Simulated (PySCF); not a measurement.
# Geometry relaxation, with input and output: C$_{2}$H$_{9}$NSi

System: C$_{2}$H$_{9}$NSi, SMILES CN(C)[SiH3].
Method: PBE0-D3(BJ)/def2-SVPD geometry optimisation, gas phase (PySCF 2.14.0).

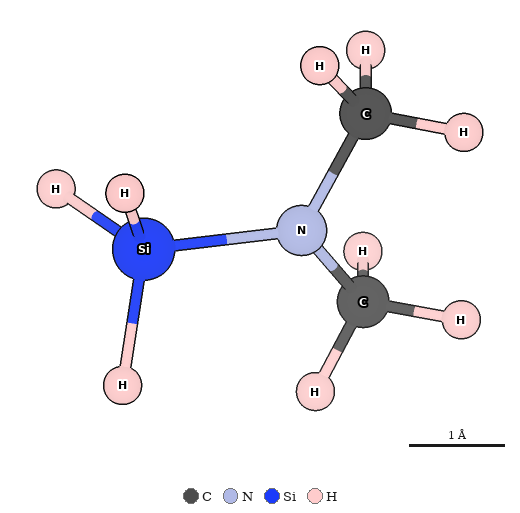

**Figure 1.** The starting structure (ball-and-stick view, seen at a tilt). Bond lengths as drawn: C–H 1.09 to 1.10 Å, C–N 1.44 Å, H–Si 1.46 to 1.48 Å and N–Si 1.72 Å.

**Results in brief**

- outcome: converged
- total energy: −425.407230 hartree
- dipole moment: 0.88 D
- point group: Cs
- hardware: 1 CPU thread, shared host
- wall time: 74 s
- peak memory: 0.61 GiB

**Input**
```
{"job": {"xc": "PBE0", "basis": "def2-SVPD", "d3": "d3bj", "grid": 2, "kind": "geom"}, "charge": 0, "multiplicity": 1}
C      1.039460    -0.824916     0.605730
N      0.068693     0.139288     0.155233
C      0.604639     1.019301    -0.851487
Si    -1.618975    -0.168887     0.270242
H      1.926610    -0.308617     0.985401
H      0.616576    -1.427005     1.405696
H      1.357076    -1.495916    -0.202968
H      0.892710     0.475573    -1.760484
H     -0.137024     1.767514    -1.118412
H      1.493965     1.527348    -0.465768
H     -1.810210    -0.746240     1.599804
H     -2.176409    -1.094083    -0.734211
H     -2.257111     1.136640     0.111223
```

The first line tells a small driver script what to run in PySCF; the rest is the geometry in Å.

Launch command:
```bash
OMP_NUM_THREADS=1 python <driver script> task.json out
```

**Log**
```
step   0  E = -425.40486353  max force = 0.012306
step   1  E = -425.40718164  max force = 0.002208
step   2  E = -425.40722487  max force = 0.000768
step   3  E = -425.40722391  max force = 0.001100
step   4  E = -425.40722990  max force = 0.000090
optimisation converged
```

**Trajectory as extended XYZ (Å, eV, eV/Å), 5 frames, from step=0 to step=4**
```
13
Properties=species:S:1:pos:R:3:forces:R:3 step=0 energy=-11575.85596
C     1.0395   -0.8249    0.6057   -0.3260   0.2142  -0.1228
N     0.0687    0.1393    0.1552    0.6328   0.0492  -0.1277
C     0.6046    1.0193   -0.8515   -0.2180  -0.2490   0.2455
Si   -1.6190   -0.1689    0.2702    0.2840   0.0922   0.0367
H     1.9266   -0.3086    0.9854    0.2704   0.0646   0.1445
H     0.6166   -1.4270    1.4057   -0.0443  -0.2799   0.3329
H     1.3571   -1.4959   -0.2030    0.1640  -0.2434  -0.1839
H     0.8927    0.4756   -1.7605    0.1227  -0.0825  -0.3164
H    -0.1370    1.7675   -1.1184   -0.1938   0.3561  -0.1713
H     1.4940    1.5273   -0.4658    0.2362   0.1994   0.0423
H    -1.8102   -0.7462    1.5998   -0.2629  -0.2603   0.5227
H    -2.1764   -1.0941   -0.7342   -0.2301  -0.3336  -0.3510
H    -2.2571    1.1366    0.1112   -0.4349   0.4731  -0.0515
13
Properties=species:S:1:pos:R:3:forces:R:3 step=1 energy=-11575.91904
C     1.0446   -0.8531    0.5959    0.0757  -0.0404   0.0046
N     0.0883    0.1191    0.1317   -0.0392   0.0284   0.0486
C     0.6039    1.0101   -0.8760    0.0584   0.0333  -0.0539
Si   -1.6185   -0.1577    0.2930   -0.1135  -0.0725  -0.0568
H     1.9457   -0.3497    0.9916   -0.0307  -0.0203  -0.0018
H     0.6217   -1.4634    1.4069   -0.0001   0.0222  -0.0193
H     1.3801   -1.5424   -0.2058   -0.0200   0.0195   0.0254
H     0.9014    0.4819   -1.8049   -0.0191   0.0146   0.0292
H    -0.1430    1.7701   -1.1475    0.0100  -0.0229   0.0166
H     1.4987    1.5400   -0.5012   -0.0340  -0.0061  -0.0129
H    -1.8805   -0.7514    1.6394    0.0469   0.0153  -0.0169
H    -2.1971   -1.1025   -0.7292    0.0139   0.0341   0.0383
H    -2.3303    1.1476    0.1395    0.0515  -0.0051  -0.0010
13
Properties=species:S:1:pos:R:3:forces:R:3 step=2 energy=-11575.92021
C     1.0441   -0.8552    0.5980    0.0299  -0.0021  -0.0204
N     0.0893    0.1181    0.1303   -0.0156   0.0171   0.0280
C     0.6022    1.0123   -0.8771    0.0313  -0.0101  -0.0143
Si   -1.6175   -0.1609    0.2887   -0.0395  -0.0174  -0.0103
H     1.9436   -0.3548    0.9980   -0.0062   0.0011   0.0008
H     0.6152   -1.4627    1.4070   -0.0028   0.0022   0.0009
H     1.3796   -1.5456   -0.2011   -0.0029   0.0010   0.0037
H     0.8986    0.4868   -1.8066   -0.0034   0.0025   0.0025
H    -0.1492    1.7680   -1.1450   -0.0023  -0.0002   0.0029
H     1.4938    1.5465   -0.5039   -0.0058  -0.0012   0.0026
H    -1.8668   -0.7507    1.6374    0.0098  -0.0026   0.0025
H    -2.2011   -1.1029   -0.7288   -0.0004   0.0042   0.0051
H    -2.3167    1.1495    0.1364    0.0078   0.0055  -0.0042
13
Properties=species:S:1:pos:R:3:forces:R:3 step=3 energy=-11575.92019
C     1.0450   -0.8524    0.5955   -0.0288  -0.0212   0.0228
N     0.0851    0.1186    0.1323    0.0566   0.0038  -0.0112
C     0.6041    1.0097   -0.8753   -0.0383   0.0176  -0.0080
Si   -1.6223   -0.1624    0.2884    0.0124   0.0069   0.0047
H     1.9426   -0.3495    0.9957    0.0021   0.0067   0.0002
H     0.6189   -1.4625    1.4039    0.0031  -0.0094   0.0074
H     1.3810   -1.5401   -0.2053    0.0006  -0.0014  -0.0059
H     0.9021    0.4823   -1.8028    0.0014  -0.0050  -0.0029
H    -0.1454    1.7660   -1.1461   -0.0014   0.0098  -0.0077
H     1.4946    1.5431   -0.4994    0.0038  -0.0006   0.0059
H    -1.8663   -0.7513    1.6382   -0.0030  -0.0044   0.0032
H    -2.2077   -1.1034   -0.7274   -0.0038  -0.0057  -0.0060
H    -2.3165    1.1504    0.1357   -0.0048   0.0028  -0.0025
13
Properties=species:S:1:pos:R:3:forces:R:3 step=4 energy=-11575.92035
C     1.0446   -0.8541    0.5971   -0.0028  -0.0017  -0.0006
N     0.0875    0.1186    0.1316    0.0046   0.0030   0.0029
C     0.6029    1.0114   -0.8765   -0.0031  -0.0009  -0.0013
Si   -1.6200   -0.1620    0.2882    0.0010   0.0020   0.0021
H     1.9428   -0.3521    0.9973    0.0014   0.0006   0.0001
H     0.6171   -1.4630    1.4058   -0.0002   0.0003   0.0002
H     1.3802   -1.5431   -0.2030    0.0003  -0.0001  -0.0008
H     0.8999    0.4848   -1.8049    0.0003  -0.0006  -0.0004
H    -0.1477    1.7674   -1.1458   -0.0002   0.0001   0.0004
H     1.4936    1.5452   -0.5015    0.0015   0.0004   0.0002
H    -1.8650   -0.7516    1.6379   -0.0007  -0.0015  -0.0004
H    -2.2053   -1.1034   -0.7280   -0.0011  -0.0012  -0.0012
H    -2.3153    1.1504    0.1352   -0.0010  -0.0004  -0.0013
```

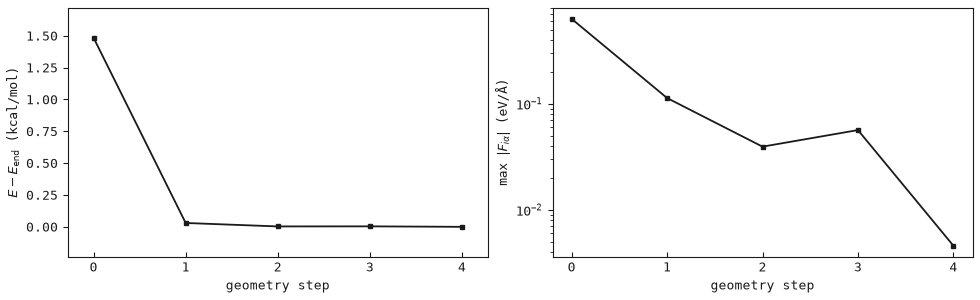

**Figure 2.** Progress of the relaxation, step by step (steps are counted from 0).

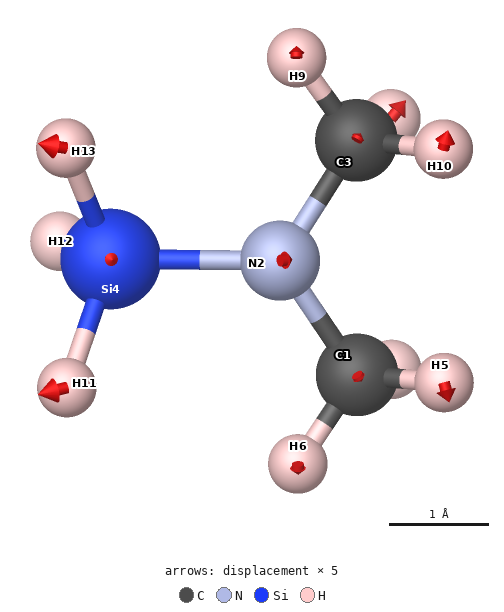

**Figure 3.** The starting structure with the displacements as red arrows, magnified 5 times (ball-and-stick view, seen at a tilt). The two geometries are laid on each other by the best rigid fit. After 4 geometry steps the energy has fallen by 1.48 kcal/mol. The largest force component goes from 0.63 to 0.0046 eV/Å. The largest move after the best rigid fit is that of H11, 0.063 Å. Largest moves by element: H 0.063 Å, N 0.031 Å, C 0.018 Å, Si 0.018 Å. Among the contacts that change: Si4–H11 1.462 → 1.493 Å, Si4–H12 1.475 → 1.504 Å, N2–Si4 1.719 → 1.738 Å, C1–H7 1.098 → 1.108 Å. Among the angles that change: N2–Si4–H11 105.1° → 107.8°. (Atoms are counted from 1 in the order of the input.)

Hardware used: one thread of Arm Neoverse N1. The machine was shared with other jobs.
